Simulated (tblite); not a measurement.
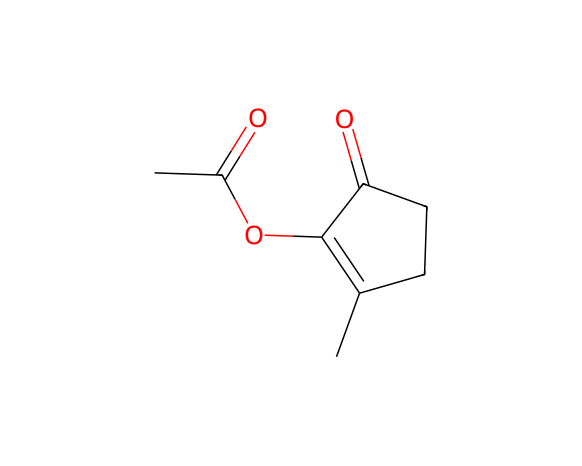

The picture comes from a calculation with tblite.

Skeletal drawing of a molecule.

Q: Transcribe the drawing into SMILES.

A: CC(=O)OC1=C(C)CCC1=O

Q: Give the formula, hydrogens included.

A: C8H10O3.

Q: An optimisation with GFN2-xTB gave a structure of which point group?

A: C1. Other conformers may differ.

Run time: the GFN2-xTB harmonic vibrations run behind this (21 atoms in its input) needed 0.94 s (wall time) on one thread of Arm Neoverse V1, with a peak memory of 0.18 GiB. The host was shared with other jobs, which can slow a run.
